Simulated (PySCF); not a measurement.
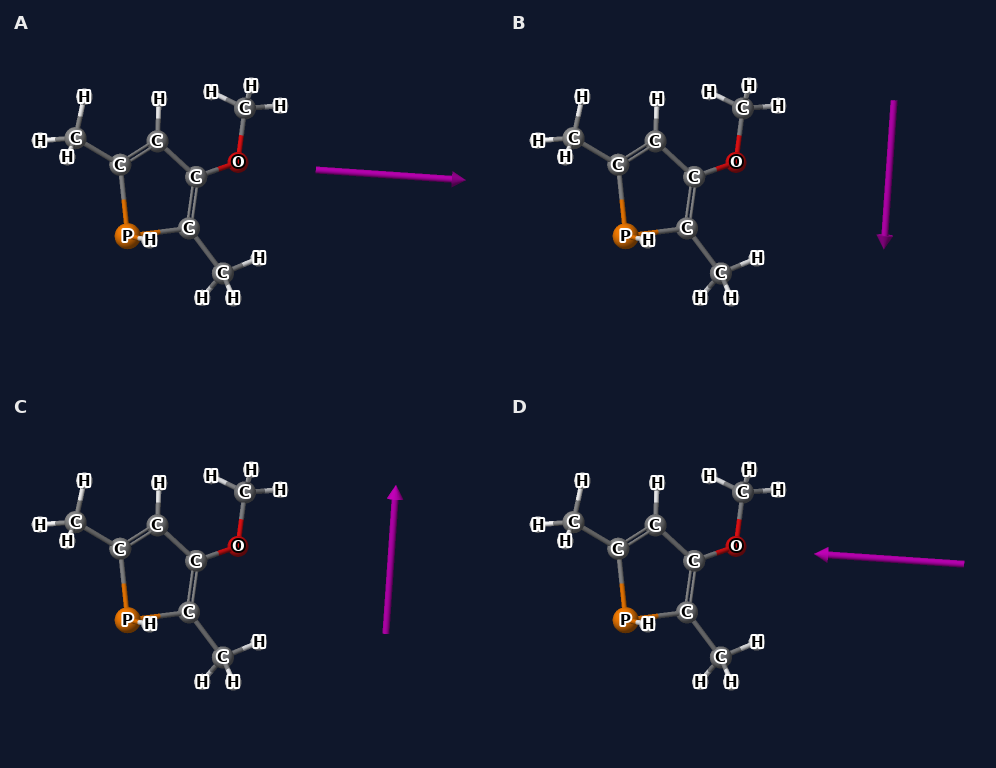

The same molecule four times, each with an arrow. The geometry was computed by an optimisation with GFN2-xTB. No frequency run is at hand to confirm it as a minimum. Properties computed with PBE0/pcSseg-1, gas phase (PySCF 2.14.0).

### Which arrow points along the dipole moment, from the negative to the positive end?

C. The dipole moment is 2.16 D.

The geometry is semi-empirical. Around P such bond lengths and angles can be off by a tenth of an ångström or more and by several degrees, and values that hang on the shape move with them.

Run time: the PBE0/pcSseg-1 NMR shielding run behind this (20 atoms in its input) took 2 min of wall time on one thread (processor not recorded).
